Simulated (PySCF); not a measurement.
**CHF₃O₃S···C₂H₆S (SMILES O=S(=O)(O)C(F)(F)F.CSC): density, localisation and related maps**

| atom | x (Å) | y (Å) | z (Å) |
| --- | --- | --- | --- |
| O | 1.9556 | -0.2575 | -0.1241 |
| S | 0.8346 | 0.6877 | -0.6228 |
| O | 0.7497 | 0.6396 | -2.0475 |
| O | 0.8745 | 1.9535 | 0.0143 |
| C | -0.6073 | -0.2680 | 0.0529 |
| F | -1.7479 | 0.3361 | -0.2501 |
| F | -0.6056 | -1.4802 | -0.4884 |
| F | -0.5162 | -0.3842 | 1.3675 |
| H | 2.7197 | -0.4138 | -0.7893 |
| C | 3.0237 | -0.9882 | -3.5266 |
| S | 4.0560 | -0.4113 | -2.1441 |
| C | 3.9291 | 1.3820 | -2.4159 |
| H | 2.9789 | -2.0702 | -3.4615 |
| H | 2.0323 | -0.5538 | -3.4336 |
| H | 3.4922 | -0.6918 | -4.4602 |
| H | 4.4455 | 1.8690 | -1.5953 |
| H | 4.4094 | 1.6309 | -3.3576 |
| H | 2.8811 | 1.6672 | -2.4264 |

Geometry: GFN2-xTB.

All numbers below come from PBE0-D3(BJ)/def2-SVP, SCF density, gas phase in PySCF.

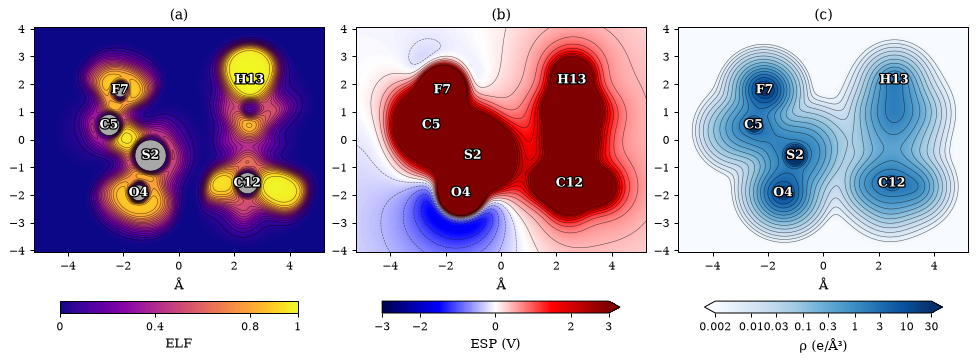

Figure 1. (a) electron localisation function; (b) molecular electrostatic potential; (c) electron density on the plane of atoms S2, C5 and F7. Grey discs cover the atomic cores in the ELF map.

Q: Interpret the plot.

A: The section cuts through S, O, C, F and H sites. C–F (1.33 Å): ρ is about 2.5 e/Å³ halfway; the ELF peaks at about 0.85 between the atoms (a shared but strongly polarised pair). S–O (1.42 Å): the density is about 2.4 e/Å³ at the midpoint; the ELF peaks at about 0.85 between the atoms: a polar covalent bond. The ELF also peaks beside O4 and F7, away from the bonds: lone-pair regions. Outside the dense part of the complex the potential is most negative (−1.6 V) near O4.

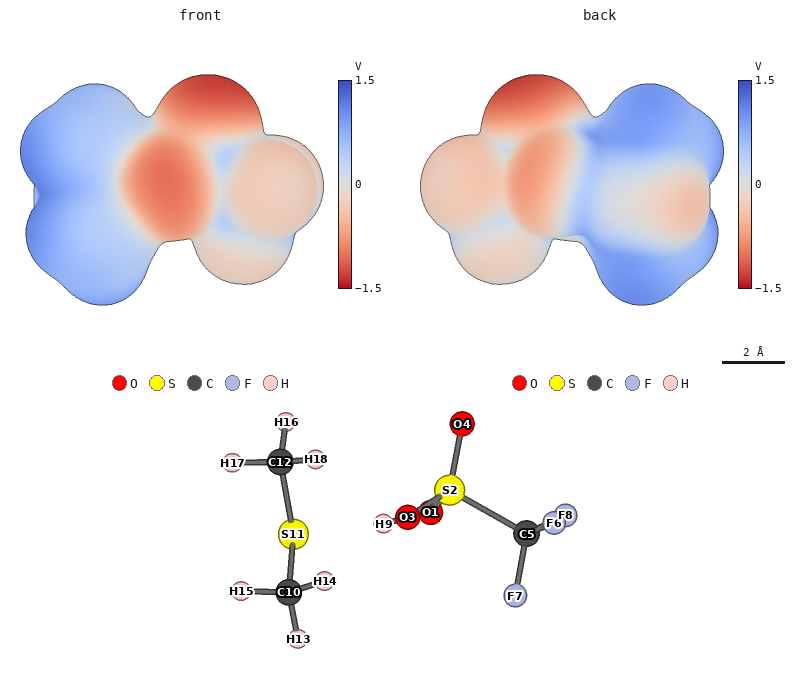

Figure 2. The electrostatic potential painted on the density surface at 0.001 e/bohr³, seen from the front and from behind; the colour scale runs from red (negative) to blue (positive). The bare structure is drawn below in the same view.

Q: Where is the surface potential most negative and most positive?

A: The most negative region (about −1.3 V) lies over O4, the most positive (about +1.0 V) over H13, H15 and H17. O4 is a likely acceptor of a hydrogen bond.

The PySCF run behind this (18 atoms in its input) needed 90 s (wall time) on one thread of Arm Neoverse V2, with a peak memory of 0.59 GiB. The host was shared with other jobs.
